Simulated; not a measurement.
## PtSe2 monolayer (1T): energy less the reference against strain, fitted and tested on a withheld row

System: PtSe2 monolayer (1T), 1 Pt and 2 Se in the cell.

Method: DFT PBE, scalar-relativistic, plane waves, PAW; PAW set soft_1. Settings shared by all rows: cutoff 420 eV. The width is clamped, so the contraction across the strain that a free sheet shows is left out. Spin-orbit coupling is left out, which can matter for the heavy elements here. The starting cell was built on a prototype and not taken from a measurement. Only the zone centre was solved, so an instability at another wavevector cannot show here.

Energies are extrapolated to zero smearing, and E0 is that at rest; the cell is clamped and the atoms are relaxed.

Computed values, one withheld:

| strain (%) | energy less the reference (meV/atom) |
| --- | --- |
| -3 | 8.34 |
| -2 | ? |
| -1 | 0.92 |
| 0 | 0.00 |
| 1 | 0.91 |
| 2 | 3.61 |
| 3 | 8.07 |
| 4 | 14.26 |
| 5 | 22.12 |

**Question.** What energy less the reference should the row at strain = -2 % hold? Fit a suitable law to the other rows.

**Law.** Counted from rest, the energy starts with the square of the strain, and a cubic term holds the first anharmonic part. In symbols, E = c2 x² + c3 x³, x in %, with energy less the reference in meV/atom.

**Fit.** Least squares on 7 rows gives c2 = 0.91155 and c3 = -0.0052714.

| strain (%) | computed | fit | computed − fit |
| --- | --- | --- | --- |
| -3 | 8.34 | 8.346 | -0.006 |
| -1 | 0.92 | 0.917 | 0.003 |
| 1 | 0.91 | 0.906 | 0.004 |
| 2 | 3.61 | 3.604 | 0.006 |
| 3 | 8.07 | 8.062 | 0.008 |
| 4 | 14.26 | 14.247 | 0.013 |
| 5 | 22.12 | 22.130 | -0.010 |

The cubic term is negative, so stretching costs less than compression of the same size.

**Prediction.** At strain = -2 % the law predicts 3.688 meV/atom. The computed value is 3.69 meV/atom, within one unit of its last digit of the prediction. The row lies between fitted rows, so this is an interpolation. The miss is of the size of the rounding of the printed values.

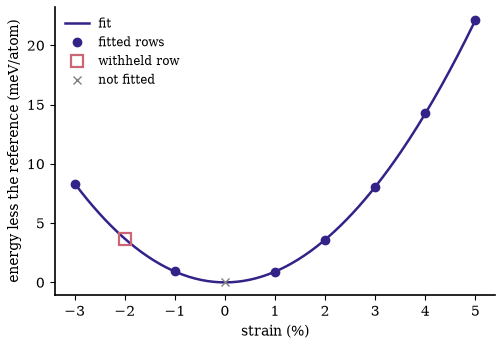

The rows, the fitted law and the withheld row.

Measured cost of this study's runs, whether or not they are used above (PBE, PtSe2, 3 atoms, cutoff 420 eV), all on 4 threads of Arm Neoverse V2, shared host:

| run | k-mesh | runs | wall time |
| --- | --- | --- | --- |
| cell relaxation | 6×6×1 | 1 | 7.7 s |
| cell relaxation | 9×9×1 | 2 | 9.1 to 11 s each |
| DFPT phonons | 9×9×1 | 9 | 53 to 78 s each |
| relaxation of atoms | 9×9×1 | 8 | 15 to 19 s each |

[Hosts, paths, dates, database ids (printed as entryN), source tags and the programs' standing remarks are cut or masked in the printed files.]
